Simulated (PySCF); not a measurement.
Property calculation, with input and output: GePH3Br (charge −1)

System: GePH3Br, charge −1, SMILES [PH2][GeH-][Br].
Method: TPSSh/cc-pVDZ, RKS (PySCF 2.14.0).

The geometry comes from this level: GFN2-xTB.

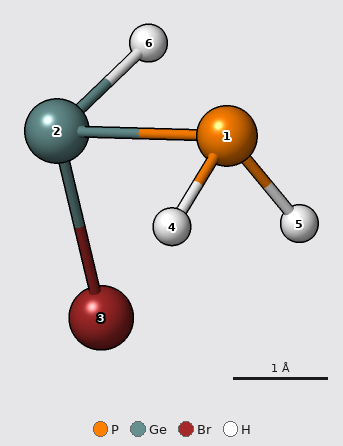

**Figure 1.** The input geometry (ball-and-stick view, seen at an oblique angle; atoms are numbered from 1 in the order of the input). Sticks mark near contacts. Bond lengths as drawn: Br–Ge 2.46 Å, Ge–H 1.69 Å, Ge–P 2.42 Å and H–P 1.37 to 1.38 Å.

**The input (input.py)**
```python
import numpy
from pyscf import gto, scf, dft, lo

molecule = gto.M(
    atom='start.xyz',
    charge=-1,
    max_memory=1860,
    basis='cc-pvdz',
    spin=0,
    verbose=3,
)

calc0 = dft.RKS(molecule)
calc0.xc = 'tpssh'
calc0 = calc0.density_fit(auxbasis='def2-universal-jkfit')
calc0.conv_tol = 1e-10
calc0.grids.level = 4
calc0.kernel()
if not calc0.converged:
    calc0 = calc0.newton().run(calc0.mo_coeff, calc0.mo_occ)

e_final = calc0.e_tot
print('Final energy', e_final)
calc0.analyze()
quad = calc0.quad_moment()
occ = calc0.mo_coeff[:, calc0.mo_occ > 0]
iaos = lo.vec_lowdin(lo.iao.iao(molecule, occ), calc0.get_ovlp())
c = iaos.T @ calc0.get_ovlp() @ occ
pop_iao, q_iao = scf.hf.mulliken_pop(lo.iao.reference_mol(molecule), (c * calc0.mo_occ[calc0.mo_occ > 0]) @ c.T, numpy.eye(c.shape[0]), verbose=0)
print('IAO charges', numpy.round(q_iao, 4))
```

**File start.xyz**
```
6
BrGeH3P
P     -0.686960     0.625310    -1.057330
Ge     1.219350    -0.580850    -0.180330
Br     0.420300    -1.193040     2.060390
H     -1.396800    -0.520570    -1.352210
H     -1.370690     0.778710     0.119820
H      1.814800     0.890430     0.409670
```

Run on 1 thread of Arm Neoverse V2, 24 GiB of memory available, shared host.

Command:
```bash
OMP_NUM_THREADS=1 python input.py
```

**What the program printed**
```
converged SCF energy = -4994.25482837947
Final energy -4994.254828379471
**** MO energy ****
MO #1   energy= -482.363560340277  occ= 2
MO #2   energy= -398.310918930311  occ= 2
MO #3   energy= -76.7496750704915  occ= 2
MO #4   energy= -62.0807249537412  occ= 2
MO #5   energy= -55.867081729585   occ= 2
MO #6   energy= -55.8654701562269  occ= 2
MO #7   energy= -55.8653194111334  occ= 2
MO #8   energy= -49.4237709500616  occ= 2
MO #9   energy= -43.9177910758069  occ= 2
MO #10  energy= -43.9168325738395  occ= 2
MO #11  energy= -43.9159594865231  occ= 2
MO #12  energy= -8.41521371803821  occ= 2
MO #13  energy= -6.29469953162272  occ= 2
MO #14  energy= -6.2332333024625   occ= 2
MO #15  energy= -6.22688306775235  occ= 2
MO #16  energy= -6.22634700332027  occ= 2
MO #17  energy= -5.96883610932238  occ= 2
MO #18  energy= -4.44540802162613  occ= 2
MO #19  energy= -4.44336314975125  occ= 2
MO #20  energy= -4.44049333357111  occ= 2
MO #21  energy= -4.13697428227187  occ= 2
MO #22  energy= -4.13313224716961  occ= 2
MO #23  energy= -4.12956271181823  occ= 2
MO #24  energy= -2.35335767779315  occ= 2
MO #25  energy= -2.35173435018576  occ= 2
MO #26  energy= -2.35132449657703  occ= 2
MO #27  energy= -2.34641055451562  occ= 2
MO #28  energy= -2.34640447675526  occ= 2
MO #29  energy= -0.965323451356761 occ= 2
MO #30  energy= -0.964198471837199 occ= 2
MO #31  energy= -0.961209022756365 occ= 2
MO #32  energy= -0.958681937129942 occ= 2
MO #33  energy= -0.957632093807894 occ= 2
MO #34  energy= -0.532298643190448 occ= 2
MO #35  energy= -0.441019303415861 occ= 2
MO #36  energy= -0.279878727605698 occ= 2
MO #37  energy= -0.202172977617335 occ= 2
MO #38  energy= -0.142330469117832 occ= 2
MO #39  energy= -0.109194613184271 occ= 2
MO #40  energy= -0.0960610212248345 occ= 2
MO #41  energy= -0.0843830909407086 occ= 2
MO #42  energy= -0.0582712536874079 occ= 2
MO #43  energy= -0.0177661990106608 occ= 2
MO #44  energy= 0.146359194664784  occ= 0
MO #45  energy= 0.180761594055639  occ= 0
MO #46  energy= 0.198664711196987  occ= 0
MO #47  energy= 0.212753747059288  occ= 0
MO #48  energy= 0.240269204136899  occ= 0
MO #49  energy= 0.412439849011531  occ= 0
MO #50  energy= 0.44808643044665   occ= 0
MO #51  energy= 0.456343994846427  occ= 0
MO #52  energy= 0.47388134596109   occ= 0
MO #53  energy= 0.485234962513338  occ= 0
MO #54  energy= 0.50763518334164   occ= 0
MO #55  energy= 0.523339228780921  occ= 0
MO #56  energy= 0.543804149922369  occ= 0
MO #57  energy= 0.560533020054395  occ= 0
MO #58  energy= 0.585533462664289  occ= 0
MO #59  energy= 0.610126797754948  occ= 0
MO #60  energy= 0.635138035889756  occ= 0
MO #61  energy= 0.673580914715048  occ= 0
MO #62  energy= 0.681481500372275  occ= 0
MO #63  energy= 0.712437270062355  occ= 0
MO #64  energy= 0.722925530989942  occ= 0
MO #65  energy= 0.732119358586487  occ= 0
MO #66  energy= 0.74923088412894   occ= 0
MO #67  energy= 0.768158867205245  occ= 0
MO #68  energy= 0.779806014254954  occ= 0
MO #69  energy= 0.790544956476204  occ= 0
MO #70  energy= 0.807653347609295  occ= 0
MO #71  energy= 0.861263706546366  occ= 0
MO #72  energy= 0.869009954491883  occ= 0
MO #73  energy= 0.939949626497705  occ= 0
MO #74  energy= 0.99970993039711   occ= 0
MO #75  energy= 1.03013828939964   occ= 0
MO #76  energy= 1.11197917017735   occ= 0
MO #77  energy= 1.15340979494939   occ= 0
MO #78  energy= 1.22535599184057   occ= 0
MO #79  energy= 1.57045512752497   occ= 0
MO #80  energy= 1.59664950257772   occ= 0
MO #81  energy= 1.65000747478728   occ= 0
MO #82  energy= 1.66869241343956   occ= 0
MO #83  energy= 1.74719027276949   occ= 0
MO #84  energy= 1.79820942992157   occ= 0
MO #85  energy= 1.99504596933235   occ= 0
MO #86  energy= 2.23820785511021   occ= 0
MO #87  energy= 2.25467049463106   occ= 0
 ** Mulliken atomic charges  **
charge of    0P =     -0.23342
charge of    1Ge =     -0.09466
charge of    2Br =     -0.47402
charge of    3H =     -0.03546
charge of    4H =     -0.01224
charge of    5H =     -0.15021

WARN: System has nonzero charge -1; the dipole moment is origin-dependent.
Location of origin: [0. 0. 0.]

Dipole moment(X, Y, Z, Debye): -2.67432,  1.64883, -2.05372
Traceless quadrupole moment (Debye*A):

IAO charges [-0.1875 -0.1121 -0.4554 -0.0516 -0.0281 -0.1654]
```

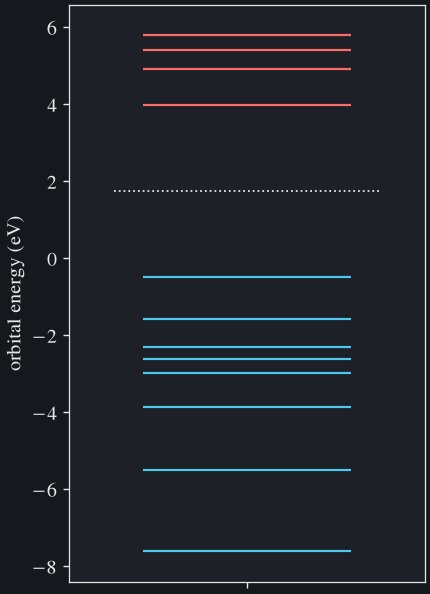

**Figure 2.** Orbital energies near the frontier; the dotted line parts filled from empty levels, and levels within 0.02 eV of each other stand side by side. Highest filled −0.48 eV, lowest empty 3.98 eV, 4.46 eV apart.

**Results in brief**

```csv
quantity,value
outcome,converged
total energy,−4994.254828 hartree
basis functions,87
HOMO,−0.48 eV
LUMO,3.98 eV
wall time,22 s
peak memory,0.44 GiB
```
